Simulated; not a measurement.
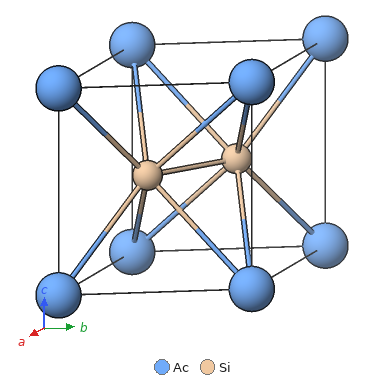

System: a slab cut from AcSi₂ (slab content Ac₄Si₈), space group P6/mmm (No. 191) (cell built by us, not taken from a database). The picture shows the bulk cell.

Starting cell:
```xyz
3
Lattice="4.2186 0.0000 0.0000 -2.1093 3.6534 0.0000 0.0000 0.0000 4.6110" Properties=species:S:1:pos:R:3 pbc="T T T"
Ac    0.0000    0.0000    0.0000
Si    0.0000    2.4356    2.3055
Si    2.1093    1.2178    2.3055
```

Method: spacing and rumpling of the atomic planes of a slab cut from the relaxed bulk cell along the Miller plane (conventional indices), bottom to top, after all atoms relax, plane waves with PAW datasets, Γ-centred k mesh. Level: PBE, no spin polarisation.

```csv
setting,value
space group in which the indices count,191
Miller index h,1
Miller index k,0
Miller index l,1
top plane,Si
bottom plane,Si
planes,12
surface cell,"(1, 1)"
slab thickness as cut,9.54 Å
vacuum,15 Å
surface area,24.82 Å²
surface a,4.219 Å
surface b,6.25 Å
surface angle,109.7 °
slab atoms,12
wave cutoff,600 eV
k mesh,9×6×1
occupations,Gaussian
smearing width,0.1 eV
boundary,dipole corrected
```

Predict the spacing change of each pair of planes. The cases: 1–2; 2–3; 3–4; 4–5; 5–6; 6–7; 7–8; 8–9; 9–10; 10–11; 11–12.

The least value, −0.304 Å, is that of 2–3 and 10–11, and the largest, 0.233 Å, that of 3–4 and 9–10.

| pair of planes | spacing change (Å) | spacing to next (Å) | content of the two planes |
| --- | --- | --- | --- |
| 1–2 | 0.021 | 0.498 | Si and Ac |
| 2–3 | −0.304 | 0.173 | Ac and Si |
| 3–4 | 0.233 | 2.142 | Si and Si |
| 4–5 | 0.004 | 0.481 | Si and Ac |
| 5–6 | −0.121 | 0.356 | Ac and Si |
| 6–7 | 0.182 | 2.091 | Si and Si |
| 7–8 | −0.121 | 0.356 | Si and Ac |
| 8–9 | 0.004 | 0.481 | Ac and Si |
| 9–10 | 0.233 | 2.142 | Si and Si |
| 10–11 | −0.304 | 0.173 | Si and Ac |
| 11–12 | 0.021 | 0.498 | Ac and Si |

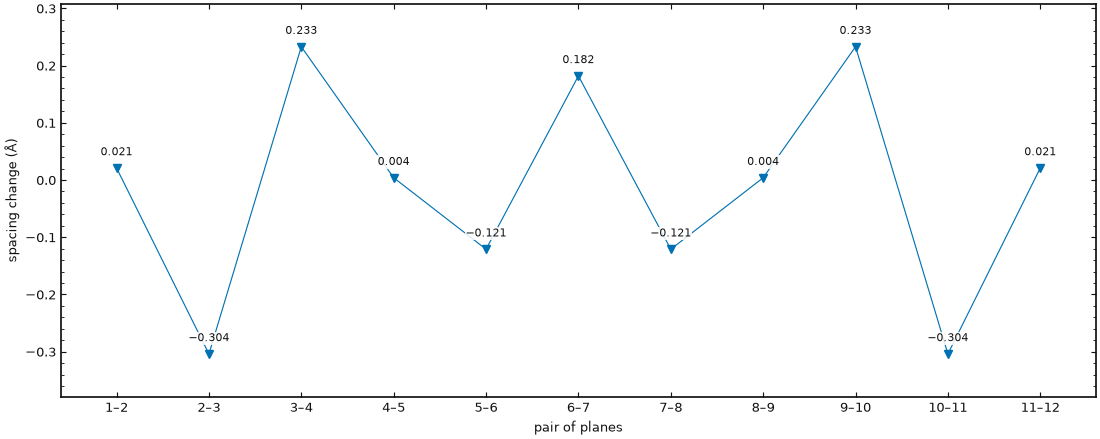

Limits of the calculation: f shell without a Hubbard U; k mesh lowers the symmetry; k mesh lowers the symmetry in the bulk run; no spin-orbit coupling, which matters for these elements; xc potential rough in thin density.

Wall times: PBE fixed-volume relaxation (3 atoms), 16 s; PBE single point (2 runs, 3 to 12 atoms), 19 s to 2.8 min each; PBE relaxation (12 atoms), 15 min. They ran on 2 threads of Arm Neoverse V2. Launch command: `dft run input.yaml --threads 2 --pin off --max-ram 5632MiB --backend cpu --events-out ev --progress --plain --runs-dir out`. The times give a sense of scale, and aren't a controlled comparison. The hosts were shared, so the times are rough. The program was a development build.
